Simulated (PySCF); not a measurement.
## Run report: C$_{5}$H$_{7}$BClNSi, single-point calculation

C$_{5}$H$_{7}$BClNSi, SMILES Cc1bnc([SiH3])cc1Cl, computed with PBE0/def2-SVP single-point energy, IEF-PCM tetrahydrofuran (PySCF 2.14.0).

The geometry comes from this level: GFN2-xTB.

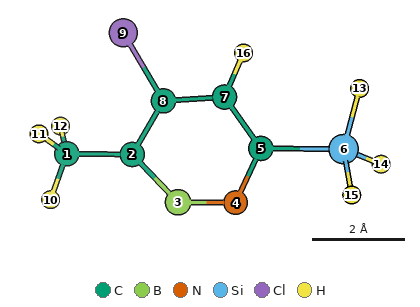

The structure (ball-and-stick view, seen at a tilt; atoms are numbered from 1 in the order of the input).

**Input**
```
{"job": {"xc": "PBE0", "basis": "def2-SVP", "solvent": "tetrahydrofuran", "kind": "sp"}, "charge": 0, "multiplicity": 1}
C      3.066825    -0.394244     0.080965
C      1.574563    -0.387733     0.012005
B      0.557732    -1.399981    -0.274116
N     -0.755416    -1.385367    -0.340912
C     -1.362466    -0.210172    -0.103229
Si    -3.248380    -0.195737    -0.194065
C     -0.561389     0.881191     0.194652
C      0.834488     0.775680     0.245233
Cl     1.712976     2.224994     0.629145
H      3.458745    -1.384181    -0.136669
H      3.481869     0.315058    -0.635590
H      3.402907    -0.092126     1.073197
H     -3.705094     1.195315    -0.146202
H     -3.784873    -0.939645     0.947432
H     -3.659624    -0.831118    -1.445255
H     -1.020462     1.837010     0.391282
```

The first line tells a small driver script what to run in PySCF; the rest is the geometry in Å.

Machine: 1 CPU thread, shared host.

Launch command:
```bash
OMP_NUM_THREADS=1 python <driver script> task.json out
```

**Log**
```
coarse grid: 15168 points
cycle   1  E = -1022.7895133017  dE =  1.334e+00  |g| = 4.758e-01  |ddm| = 4.680e+00
cycle   2  E = -1022.7045728851  dE =  8.494e-02  |g| = 7.707e-01  |ddm| = 1.158e+00
cycle   3  E = -1022.8434994459  dE = -1.389e-01  |g| = 1.412e-01  |ddm| = 7.673e-01
cycle   4  E = -1022.8480470923  dE = -4.548e-03  |g| = 5.169e-02  |ddm| = 1.823e-01
cycle   5  E = -1022.8487157104  dE = -6.686e-04  |g| = 1.541e-02  |ddm| = 6.409e-02
cycle   6  E = -1022.8487710187  dE = -5.531e-05  |g| = 4.542e-03  |ddm| = 1.889e-02
cycle   7  E = -1022.8487764859  dE = -5.467e-06  |g| = 1.016e-03  |ddm| = 5.865e-03
final grid: 139520 points
cycle   8  E = -1022.9682281309  dE = -2.920e-05  |g| = 6.268e-03  |ddm| = 3.547e-02
cycle   9  E = -1022.9682232305  dE =  4.900e-06  |g| = 7.520e-03  |ddm| = 1.599e-02
cycle  10  E = -1022.9682389519  dE = -1.572e-05  |g| = 8.815e-04  |ddm| = 9.153e-03
cycle  11  E = -1022.9682391541  dE = -2.022e-07  |g| = 2.106e-04  |ddm| = 1.240e-03
cycle  12  E = -1022.9682391643  dE = -1.020e-08  |g| = 8.530e-05  |ddm| = 2.939e-04
cycle  13  E = -1022.9682391659  dE = -1.588e-09  |g| = 3.322e-05  |ddm| = 1.035e-04
cycle  14  E = -1022.9682391661  dE = -2.660e-10  |g| = 1.331e-05  |ddm| = 4.470e-05
```

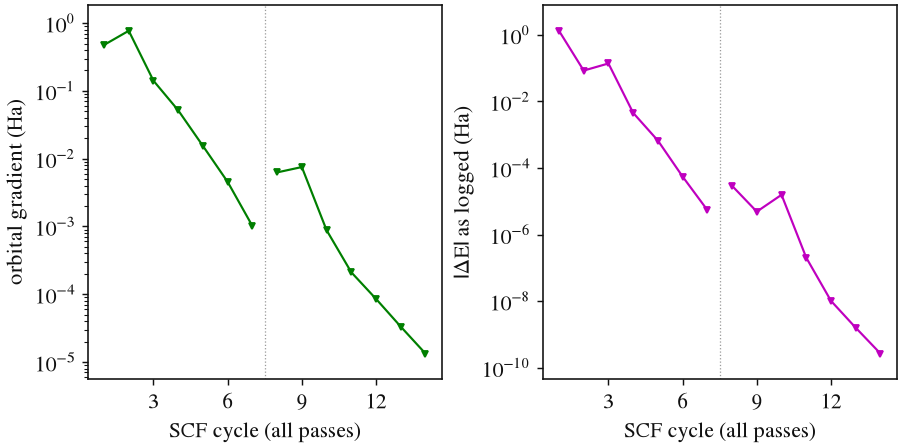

Convergence of the self-consistent field: orbital gradient and size of the energy change against the SCF cycle. The dotted line marks the change from a coarse to the final integration grid. The first 7 cycles use a coarse grid, the final grid takes over at cycle 8, and the field converges after 14 cycles in all.

```
converged SCF energy = -1022.9682391661
```

**Summary**

- outcome: converged
- total energy: −1022.968239 hartree
- HOMO: −6.95 eV
- LUMO: −2.00 eV
- dipole moment: 1.87 D
- wall time: 11 s
- peak memory: 0.82 GiB

Hardware: one thread of Intel Xeon 6975P-C. The machine was shared with other jobs.
